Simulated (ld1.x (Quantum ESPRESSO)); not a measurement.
**An ultrasoft potential for sulfur, from input to tests**

Do these settings give a usable potential? It is generated, then checked for transferability, scattering, ghosts and hardness.

Method: ld1.x (Quantum ESPRESSO) 7.5, PBE, scalar-relativistic.

**1. Starting point**

Typed settings, in words:

```json
{"element": "sulfur (S, Z = 16)", "type": "ultrasoft", "frozen core": "[He]", "valence charge": "14", "reference configuration": "2s2 2p6 3s1.5 3p4.5", "partial waves": "2s (bound): rcut 0.65, rcutus 0.80 bohr; 3s (bound): rcut 0.65, rcutus 0.80 bohr; 2p (bound): rcut 0.65, rcutus 0.70 bohr; 3p (bound): rcut 0.65, rcutus 0.70 bohr; 3d channel at 0.05 Ry: rcut 0.50, rcutus 0.70 bohr; 3d channel at 1.5 Ry: rcut 0.50, rcutus 0.70 bohr", "local potential": "all-electron potential smoothed inside 0.75 bohr (lloc = -2)", "core correction": "not asked for", "augmentation charge": "PSQ, inside the norm-conserving radii"}
```

The nodes and maxima of the atom's own shells, from an earlier all-electron run, set the scale for the radii.

All-electron outer shells of the reference configuration (PBE, scalar-relativistic, ld1.x):

| shell | level (eV) | outermost node (bohr) | outermost maximum (bohr) |
| --- | --- | --- | --- |
| 1s | -2406.68 | – | 0.06 |
| 2s | -212.44 | 0.13 | 0.39 |
| 2p | -157.23 | – | 0.33 |
| 3s | -17.60 | 0.60 | 1.40 |
| 3p | -7.29 | 0.58 | 1.59 |

**2. Generation**

S.in reads:

```
 &input
   title='S', zed=16., rel=1, dft='PBE', iswitch=3,
   config='[Ne] 3s1.5 3p4.5 3d-2',
   nld=3, rlderiv=0.90, eminld=-18.0, emaxld=5.0, deld=0.04
 /
 &inputp
   pseudotype=3, tm=.true., lloc=-2, rcloc=0.75,
   nlcc=.false.,
   which_augfun='PSQ', rmatch_augfun_nc=.true.,
   file_pseudopw='S.UPF', file_wfcaegen='ae.wfc', file_wfcncgen='nc.wfc', file_beta='beta', file_chi='chi', file_wfcusgen='us.wfc'
 /
6
2S  1  0   2.00   0.00  0.65  0.80  0.0
3S  2  0   1.50   0.00  0.65  0.80  0.0
2P  2  1   6.00   0.00  0.65  0.70  0.0
3P  3  1   4.50   0.00  0.65  0.70  0.0
3D  3  2  -2.00   0.05  0.50  0.70  0.0
3D  3  2  -2.00   1.50  0.50  0.70  0.0
 &test
   configts(1)='2s2 2p6 3s1.5 3p4.5'
 /
```

Started as:

```bash
$ ld1.x < S.in > S.out
```

The output, S.out (without the banner and most projector matrices):

```text
     Program LD1 v.7.5
     --------------------------- All-electron run ----------------------------

     S
     scalar relativistic calculation

     atomic number is 16.00
     dft =PBE   lsd =0 sic =0 latt =0  beta=0.20 tr2=1.0E-14
     Exchange-correlation= PBE
                           (   1   4   3   4   0   0   0)
     mesh =1151 r(mesh) =  99.72449 a.u. xmin = -7.00 dx = 0.01250
     1 Ry =  13.60569312 eV, c = 137.03599908

     n l     nl                  e(Ry)          e(Ha)          e(eV)
     1 0     1S 1( 2.00)      -176.8880       -88.4440     -2406.6841
     2 0     2S 1( 2.00)       -15.6140        -7.8070      -212.4396
     2 1     2P 1( 6.00)       -11.5562        -5.7781      -157.2302
     3 0     3S 1( 1.50)        -1.2937        -0.6468       -17.6011
     3 1     3P 1( 4.50)        -0.5358        -0.2679        -7.2895

     final scf error:  4.6E-15 reached in  24 iterations

     Etot =    -797.715496 Ry,    -398.857748 Ha,  -10853.472241 eV

     Ekin =     800.746436 Ry,     400.373218 Ha,   10894.710279 eV
     Encl =   -1901.461669 Ry,    -950.730834 Ha,  -25870.703952 eV
     Eh   =     353.880393 Ry,     176.940196 Ha,    4814.788023 eV
     Exc  =     -50.880656 Ry,     -25.440328 Ha,    -692.266592 eV

     normalization and overlap integrals

     s(1S/1S) =  1.000000  <r> =   0.0969  <r2> =    0.0126  r(max) =   0.0633
     s(2S/2S) =  1.000000  <r> =   0.4789  <r2> =    0.2730  r(max) =   0.3877
     s(2P/2P) =  1.000000  <r> =   0.4425  <r2> =    0.2448  r(max) =   0.3254
     s(3S/3S) =  1.000000  <r> =   1.6877  <r2> =    3.3140  r(max) =   1.4048
     s(3P/3P) =  1.000000  <r> =   2.0528  <r2> =    5.0737  r(max) =   1.5919

     ------------------------ End of All-electron run ------------------------

     --------------------- Generating US pseudopotential ---------------------

      Generating local potential from pseudized AE potential:
      Matching radius rcloc =   0.7500
      Enforcing V''(0)=0 (lloc=-2)

      Local pseudo, rcloc= 0.743 Estimated cut-off energy=    54.19 Ry
      Wfc-us  2S rcutus= 0.800  Estimated cut-off energy=    82.42 Ry
      Wfc-us  3S rcutus= 0.800  Estimated cut-off energy=   171.75 Ry
      Wfc-us  2P rcutus= 0.706  Estimated cut-off energy=   163.76 Ry
      Wfc-us  3P rcutus= 0.706  Estimated cut-off energy=   307.66 Ry
      Wfc-us  3D rcutus= 0.706  Estimated cut-off energy=   209.39 Ry
      Wfc-us  3D rcutus= 0.706  Estimated cut-off energy=   211.01 Ry

     Q pseudized with Bessel functions
     Expected ecutrho=    1420.9438 due to l1=  2   l2=  2

       Warning: n=2, l=1 expected 0 nodes, found 1
       Setting wfc to zero for this iteration
       (This warning will only be printed once per wavefunction)

     ------------------- End of pseudopotential generation -------------------

     [... the all-electron block is printed once more ...]


     Computing logarithmic derivative in   0.90139
     Computing logarithmic derivative in   0.90139
     Computing the partial wave expansion
     R is outside the sphere for l=    0 j= 0.00
     R is outside the sphere for l=    0 j= 0.00
     R is outside the sphere for l=    1 j= 0.00
     R is outside the sphere for l=    1 j= 0.00
     R is outside the sphere for l=    2 j= 0.00
     R is outside the sphere for l=    2 j= 0.00

     ---------------------- Testing the pseudopotential ----------------------

     S
     scalar relativistic calculation

     atomic number is 16.00   valence charge is 14.00
     dft =PBE   lsd =0 sic =0 latt =0  beta=0.20 tr2=1.0E-14
     mesh =1151 r(mesh) =  99.72449 xmin = -7.00 dx = 0.01250

     n l     nl             e AE (Ry)        e PS (Ry)    De AE-PS (Ry)
     1 0     2S   1( 2.00)      -15.61403      -15.61329       -0.00074
     2 1     2P   1( 6.00)      -11.55621      -11.55547       -0.00074
     2 0     3S   1( 1.50)       -1.29366       -1.29355       -0.00010
     3 1     3P   1( 4.50)       -0.53577       -0.53567       -0.00011

     eps = 4.2E-16  iter =  8

     Etot =    -797.715496 Ry,    -398.857748 Ha,  -10853.472241 eV
     Etotps =  -304.051148 Ry,    -152.025574 Ha,   -4136.826619 eV

     Ekin =     130.806363 Ry,      65.403181 Ha,    1779.711227 eV
     Encl =    -548.790368 Ry,    -274.395184 Ha,   -7466.673337 eV
     Ehrt =     207.949918 Ry,     103.974959 Ha,    2829.302766 eV
     Ecxc =     -29.337529 Ry,     -14.668764 Ha,    -399.157411 eV
     Epseu=     -64.679532 Ry,     -32.339766 Ha,    -880.009864 eV

     ---------------------- End of pseudopotential test ----------------------
```

Run time: 2.5 s. Hardware: 1 thread of Neoverse-V1, shared host. This counts the later configuration tests of the new file too.

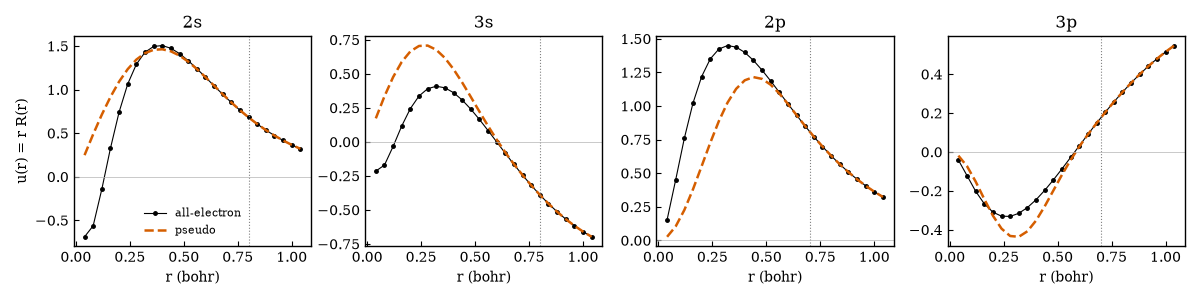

Bound waves of the atom and their pseudo partners (2s, 3s, 2p, 3p), with the matching radii dotted. The curves join 26 sampled radii.

**3. Configuration tests**

S.test.in reads:

```
 &input
   title='S', zed=16., rel=1, dft='PBE', iswitch=2,
   config='[Ne] 3s1.5 3p4.5 3d-2'
 /
 &test
   file_pseudo='S.UPF', nconf=8,
   configts(1)='2s2 2p6 3s1.5 3p4.5',
   configts(2)='2s2 2p6 3s2 3p4',
   configts(3)='2s2 2p6 3s2 3p3',
   configts(4)='2s2 2p6 3s2 3p2',
   configts(5)='2s2 2p6 3s0 3p6',
   configts(6)='2s1 2p6 3s2 3p4',
   configts(7)='2s2 2p6 3s2 3p4.3',
   configts(8)='2s2 2p6 3s1 3p5'
 /
```

Started as:

```bash
$ ld1.x < S.test.in > S.test.out
```

S.test.out, the pseudopotential blocks, each with the warnings that came before it:

```text
     Warning: n=2, l=1 expected 0 nodes, found 1
     ---------------------- Testing the pseudopotential ----------------------

     S
     scalar relativistic calculation

     atomic number is 16.00   valence charge is 14.00
     dft =PBE   lsd =0 sic =0 latt =0  beta=0.20 tr2=1.0E-14
     mesh =1151 r(mesh) =  99.72449 xmin = -7.00 dx = 0.01250

     n l     nl             e AE (Ry)        e PS (Ry)    De AE-PS (Ry)
     1 0     2S   1( 2.00)      -15.61403      -15.61329       -0.00074
     2 1     2P   1( 6.00)      -11.55621      -11.55547       -0.00074
     2 0     3S   1( 1.50)       -1.29366       -1.29355       -0.00010
     3 1     3P   1( 4.50)       -0.53577       -0.53567       -0.00010

     eps = 4.4E-16  iter =  8

     Etot =    -797.715496 Ry,    -398.857748 Ha,  -10853.472238 eV
     Etotps =  -304.051148 Ry,    -152.025574 Ha,   -4136.826619 eV

     Ekin =     130.806363 Ry,      65.403181 Ha,    1779.711227 eV
     Encl =    -548.790368 Ry,    -274.395184 Ha,   -7466.673337 eV
     Ehrt =     207.949918 Ry,     103.974959 Ha,    2829.302766 eV
     Ecxc =     -29.337529 Ry,     -14.668764 Ha,    -399.157411 eV
     Epseu=     -64.679532 Ry,     -32.339766 Ha,    -880.009864 eV

     ---------------------- End of pseudopotential test ----------------------

     ---------------------- Testing the pseudopotential ----------------------

     S
     scalar relativistic calculation

     atomic number is 16.00   valence charge is 14.00
     dft =PBE   lsd =0 sic =0 latt =0  beta=0.20 tr2=1.0E-14
     mesh =1151 r(mesh) =  99.72449 xmin = -7.00 dx = 0.01250

     n l     nl             e AE (Ry)        e PS (Ry)    De AE-PS (Ry)
     1 0     2S   1( 2.00)      -15.56031      -15.55620       -0.00411
     2 1     2P   1( 6.00)      -11.50299      -11.49705       -0.00594  !
     2 0     3S   1( 2.00)       -1.26832       -1.26806       -0.00027
     3 1     3P   1( 4.00)       -0.51514       -0.51501       -0.00013

     eps = 7.5E-15  iter =  9

     Etot =    -798.093271 Ry,    -399.046635 Ha,  -10858.612127 eV
     Etotps =  -304.428895 Ry,    -152.214448 Ha,   -4141.966127 eV
     dEtot_ae =      -0.377775 Ry
     dEtot_ps =      -0.377747 Ry,   Delta E=      -0.000028 Ry

     Ekin =     130.753241 Ry,      65.376620 Ha,    1778.988472 eV
     Encl =    -549.589411 Ry,    -274.794706 Ha,   -7477.544870 eV
     Ehrt =     208.562050 Ry,     104.281025 Ha,    2837.631254 eV
     Ecxc =     -29.383911 Ry,     -14.691955 Ha,    -399.788472 eV
     Epseu=     -64.770865 Ry,     -32.385432 Ha,    -881.252511 eV

     ---------------------- End of pseudopotential test ----------------------

     ---------------------- Testing the pseudopotential ----------------------

     S
     scalar relativistic calculation

     atomic number is 16.00   valence charge is 14.00
     dft =PBE   lsd =0 sic =0 latt =0  beta=0.20 tr2=1.0E-14
     mesh =1151 r(mesh) =  99.72449 xmin = -7.00 dx = 0.01250

     n l     nl             e AE (Ry)        e PS (Ry)    De AE-PS (Ry)
     1 0     2S   1( 2.00)      -16.42324      -16.41784       -0.00539  !
     2 1     2P   1( 6.00)      -12.36778      -12.35935       -0.00843  !
     2 0     3S   1( 2.00)       -2.03078       -2.03040       -0.00038
     3 1     3P   1( 3.00)       -1.23448       -1.23414       -0.00034

     eps = 8.5E-16  iter =  9

     Etot =    -797.228269 Ry,    -398.614134 Ha,  -10846.843171 eV
     Etotps =  -303.564050 Ry,    -151.782025 Ha,   -4130.199305 eV
     dEtot_ae =       0.487227 Ry
     dEtot_ps =       0.487099 Ry,   Delta E=       0.000129 Ry

     Ekin =     129.698972 Ry,      64.849486 Ha,    1764.644415 eV
     Encl =    -537.506590 Ry,    -268.753295 Ha,   -7313.149716 eV
     Ehrt =     197.438112 Ry,      98.719056 Ha,    2686.282361 eV
     Ecxc =     -28.744079 Ry,     -14.372040 Ha,    -391.083123 eV
     Epseu=     -64.450464 Ry,     -32.225232 Ha,    -876.893242 eV

     ---------------------- End of pseudopotential test ----------------------

     ---------------------- Testing the pseudopotential ----------------------

     S
     scalar relativistic calculation

     atomic number is 16.00   valence charge is 14.00
     dft =PBE   lsd =0 sic =0 latt =0  beta=0.20 tr2=1.0E-14
     mesh =1151 r(mesh) =  99.72449 xmin = -7.00 dx = 0.01250

     n l     nl             e AE (Ry)        e PS (Ry)    De AE-PS (Ry)
     1 0     2S   1( 2.00)      -17.45127      -17.44357       -0.00770  !
     2 1     2P   1( 6.00)      -13.39944      -13.38652       -0.01292  !
     2 0     3S   1( 2.00)       -2.89551       -2.89491       -0.00060
     3 1     3P   1( 2.00)       -2.05644       -2.05562       -0.00082

     eps = 6.1E-15  iter =  9

     Etot =    -795.590456 Ry,    -397.795228 Ha,  -10824.559602 eV
     Etotps =  -301.926676 Ry,    -150.963338 Ha,   -4107.921696 eV
     dEtot_ae =       2.125040 Ry
     dEtot_ps =       2.124473 Ry,   Delta E=       0.000567 Ry

     Ekin =     127.560377 Ry,      63.780189 Ha,    1735.547348 eV
     Encl =    -523.102688 Ry,    -261.551344 Ha,   -7117.174648 eV
     Ehrt =     185.218928 Ry,      92.609464 Ha,    2520.031889 eV
     Ecxc =     -27.991995 Ry,     -13.995998 Ha,    -380.850499 eV
     Epseu=     -63.611297 Ry,     -31.805648 Ha,    -865.475785 eV

     ---------------------- End of pseudopotential test ----------------------

     ---------------------- Testing the pseudopotential ----------------------

     S
     scalar relativistic calculation

     atomic number is 16.00   valence charge is 14.00
     dft =PBE   lsd =0 sic =0 latt =0  beta=0.20 tr2=1.0E-14
     mesh =1151 r(mesh) =  99.72449 xmin = -7.00 dx = 0.01250

     n l     nl             e AE (Ry)        e PS (Ry)    De AE-PS (Ry)
     1 0     2S   1( 2.00)      -15.76690      -15.77734        0.01044  !
     2 1     2P   1( 6.00)      -11.70742      -11.72371        0.01629  !
     2 0     3S   1( 0.00)       -1.36416       -1.36467        0.00050
     3 1     3P   1( 6.00)       -0.59357       -0.59360        0.00003

     eps = 8.8E-15  iter = 14

     Etot =    -796.568914 Ry,    -398.284457 Ha,  -10837.872201 eV
     Etotps =  -302.904201 Ry,    -151.452100 Ha,   -4121.221600 eV
     dEtot_ae =       1.146582 Ry
     dEtot_ps =       1.146948 Ry,   Delta E=      -0.000366 Ry

     Ekin =     131.009396 Ry,      65.504698 Ha,    1782.473636 eV
     Encl =    -546.495739 Ry,    -273.247870 Ha,   -7435.453322 eV
     Ehrt =     206.213059 Ry,     103.106529 Ha,    2805.671594 eV
     Ecxc =     -29.210724 Ry,     -14.605362 Ha,    -397.432150 eV
     Epseu=     -64.420192 Ry,     -32.210096 Ha,    -876.481357 eV

     ---------------------- End of pseudopotential test ----------------------

     ---------------------- Testing the pseudopotential ----------------------

     S
     scalar relativistic calculation

     atomic number is 16.00   valence charge is 14.00
     dft =PBE   lsd =0 sic =0 latt =0  beta=0.20 tr2=1.0E-14
     mesh =1151 r(mesh) =  99.72449 xmin = -7.00 dx = 0.01250

     n l     nl             e AE (Ry)        e PS (Ry)    De AE-PS (Ry)
     1 0     2S   1( 1.00)      -17.89839      -17.96743        0.06903  !
     2 1     2P   1( 6.00)      -13.93706      -14.00791        0.07086  !
     2 0     3S   1( 2.00)       -2.25851       -2.26759        0.00909  !
     3 1     3P   1( 4.00)       -1.40793       -1.40559       -0.00234

     eps = 3.4E-15  iter = 12

     Etot =    -781.385999 Ry,    -390.692999 Ha,  -10631.298111 eV
     Etotps =  -287.691268 Ry,    -143.845634 Ha,   -3914.239110 eV
     dEtot_ae =      16.329497 Ry
     dEtot_ps =      16.359880 Ry,   Delta E=      -0.030383 Ry

     Ekin =     142.713324 Ry,      71.356662 Ha,    1941.713690 eV
     Encl =    -513.959311 Ry,    -256.979655 Ha,   -6992.772661 eV
     Ehrt =     183.603081 Ry,      91.801541 Ha,    2498.047178 eV
     Ecxc =     -27.015466 Ry,     -13.507733 Ha,    -367.564140 eV
     Epseu=     -73.032896 Ry,     -36.516448 Ha,    -993.663178 eV

     ---------------------- End of pseudopotential test ----------------------

     ---------------------- Testing the pseudopotential ----------------------

     S
     scalar relativistic calculation

     atomic number is 16.00   valence charge is 14.00
     dft =PBE   lsd =0 sic =0 latt =0  beta=0.20 tr2=1.0E-14
     mesh =1151 r(mesh) =  99.72449 xmin = -7.00 dx = 0.01250

     n l     nl             e AE (Ry)        e PS (Ry)    De AE-PS (Ry)
     1 0     2S   1( 2.00)      -15.33930      -15.33543       -0.00387
     2 1     2P   1( 6.00)      -11.28171      -11.27621       -0.00550  !
     2 0     3S   1( 2.00)       -1.06534       -1.06510       -0.00024
     3 1     3P   1( 4.30)       -0.32453       -0.32443       -0.00009

     eps = 9.1E-15  iter =  9

     Etot =    -798.218869 Ry,    -399.109435 Ha,  -10860.320983 eV
     Etotps =  -304.554473 Ry,    -152.277237 Ha,   -4143.674704 eV
     dEtot_ae =      -0.503373 Ry
     dEtot_ps =      -0.503325 Ry,   Delta E=      -0.000048 Ry

     Ekin =     130.891486 Ry,      65.445743 Ha,    1780.869395 eV
     Encl =    -552.682417 Ry,    -276.341209 Ha,   -7519.627364 eV
     Ehrt =     211.574417 Ry,     105.787208 Ha,    2878.616589 eV
     Ecxc =     -29.545948 Ry,     -14.772974 Ha,    -401.993102 eV
     Epseu=     -64.792011 Ry,     -32.396006 Ha,    -881.540222 eV

     ---------------------- End of pseudopotential test ----------------------

     ---------------------- Testing the pseudopotential ----------------------

     S
     scalar relativistic calculation

     atomic number is 16.00   valence charge is 14.00
     dft =PBE   lsd =0 sic =0 latt =0  beta=0.20 tr2=1.0E-14
     mesh =1151 r(mesh) =  99.72449 xmin = -7.00 dx = 0.01250

     n l     nl             e AE (Ry)        e PS (Ry)    De AE-PS (Ry)
     1 0     2S   1( 2.00)      -15.66628      -15.66909        0.00281
     2 1     2P   1( 6.00)      -11.60794      -11.61264        0.00470
     2 0     3S   1( 1.00)       -1.31802       -1.31810        0.00008
     3 1     3P   1( 5.00)       -0.55568       -0.55561       -0.00007

     eps = 7.1E-16  iter = 11

     Etot =    -797.335435 Ry,    -398.667718 Ha,  -10848.301246 eV
     Etotps =  -303.671044 Ry,    -151.835522 Ha,   -4131.655033 eV
     dEtot_ae =       0.380061 Ry
     dEtot_ps =       0.380105 Ry,   Delta E=      -0.000044 Ry

     Ekin =     130.867167 Ry,      65.433583 Ha,    1780.538511 eV
     Encl =    -548.009538 Ry,    -274.004769 Ha,   -7456.049596 eV
     Ehrt =     207.355465 Ry,     103.677732 Ha,    2821.214822 eV
     Ecxc =     -29.293308 Ry,     -14.646654 Ha,    -398.555756 eV
     Epseu=     -64.590830 Ry,     -32.295415 Ha,    -878.803014 eV

     ---------------------- End of pseudopotential test ----------------------
```

Energies count from the reference configuration 2s2 2p6 3s1.5 3p4.5; the error is all-electron less pseudo.

```csv
valence configuration,charge,ΔE all-electron (eV),error AE − PS (meV)
2s2 2p6 3s2 3p4,0,-5.140,-0.4
2s2 2p6 3s2 3p3,+1,6.629,+1.8
2s2 2p6 3s2 3p2,+2,28.913,+7.7
2s2 2p6 3s0 3p6,0,15.600,-5.0
2s1 2p6 3s2 3p4,+1,222.174,-413
2s2 2p6 3s2 3p4.3,-0.3,-6.849,-0.7
2s2 2p6 3s1 3p5,0,5.171,-0.6
```

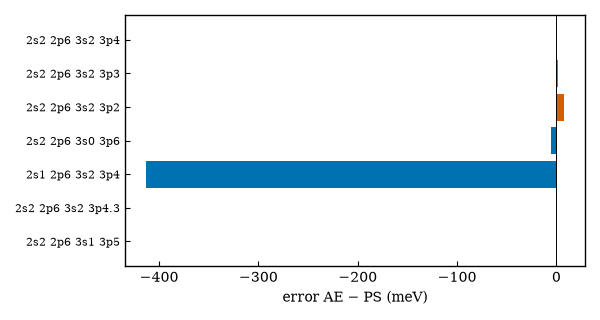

Error of the potential in each test configuration.

**4. Scattering by logarithmic derivatives**

Taken from the files of the generation run. The phase is arctan(r·u′/u) with u = r·R, unwrapped, with energies in Ry. A pole is an energy at which the radial function vanishes at the test radius. The pseudo phase is shifted by a multiple of π to meet the all-electron one at the reference energy. Levels narrower than the energy grid can be missing from the poles. The last column is the largest difference on the grid between −1 and +1 Ry.

```tsv
channel	radius (bohr)	reference (Ry)	poles AE	poles PS	window around the reference with phases within 0.05 rad (Ry)	largest difference near zero (rad)
s	0.90	-1.29	-13.74	-13.74	the whole range	0.000
p	0.90	-0.54	-10.02	-10.02	the whole range	0.000
d	0.90	0.05	none	none	the whole range	0.000
```

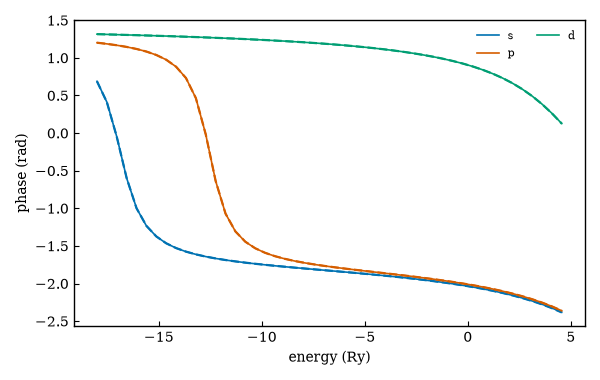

All-electron (solid) and pseudo (dashed) phases against energy.

**5. Cutoff and ghost test in a Bessel basis**

This step uses the generator's waves and projectors in a separate script. Basis: spherical Bessel functions vanishing at 20 bohr, q² up to the cutoff; potential fixed at the reference.

All-electron valence levels (Ry): 2s -15.6140, 3s -1.2937, 2p -11.5562, 3p -0.5358. The lowest levels of each channel (Ry) by cutoff; the last column sums, over occupied levels, occupation times the distance from the level at 400 Ry. A positive value at high cutoff is not a bound level.

```
cutoff (Ry)      s #1     s #2      p #1     p #2    d #1    f #1  Σ f·Δε (mRy)
          8   -9.7719  -0.4419   -1.7524   0.0085  0.0707  0.1175       74231.9
         25  -14.5053  -0.9632   -6.6148  -0.1395  0.0704  0.1175       34142.1
         50  -15.5189  -1.1599  -10.1669  -0.3181  0.0703  0.1175        9703.4
        100  -15.6128  -1.2646  -11.4566  -0.4343  0.0702  0.1175        1097.7
        180  -15.6138  -1.2933  -11.5541  -0.5072  0.0702  0.1175         140.1
        260  -15.6139  -1.2936  -11.5555  -0.5349  0.0702  0.1175           6.1
        400  -15.6140  -1.2937  -11.5559  -0.5356  0.0702  0.1175           0.0
```

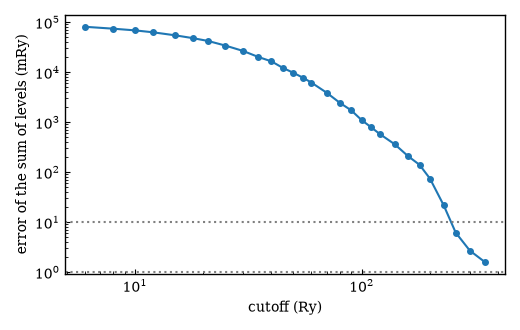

Occupation-weighted error of the valence levels against the cutoff; the dotted lines mark 10 and 1 mRy.

The sum stays within 10 mRy from 260 Ry and within 1 mRy only somewhere over 300 Ry. The sum leaves out empty levels, which can need more. Ghost test: no level below the all-electron spectrum of its channel (s, p, d, f tested).

**6. Results**

| quantity | value |
| --- | --- |
| cutoffs for 10 and 1 mRy, occupied levels | 260 Ry and over 300 Ry |
| bound ghosts | none found |
| largest miss of a reference level | 10 meV (2s) |
| largest test error (AE − PS) | -413 meV, for 2s1 2p6 3s2 3p4 |
| largest phase difference near zero energy, channels read | 0.000 rad |
| lowest eigenvalue of the overlap (Bessel basis) | 0.157 (s) |
| density cutoff estimated by the generator | 1421 Ry |

By total energies transferability is fair for so large an energy: the largest error is 413 meV on 222.2 eV, for 2s1 2p6 3s2 3p4. That test lies far up in energy; among those under 40 eV, nearer to bonding, the largest error is 7.7 meV. The potential is very hard: the looser tolerance needs 260 Ry. The tighter tolerance needs over 300 Ry, and converged work needs a cutoff nearer that. The Bessel-basis test finds no level below the valence levels. Near zero energy the phases of the channels with partial waves agree within 0.001 rad.
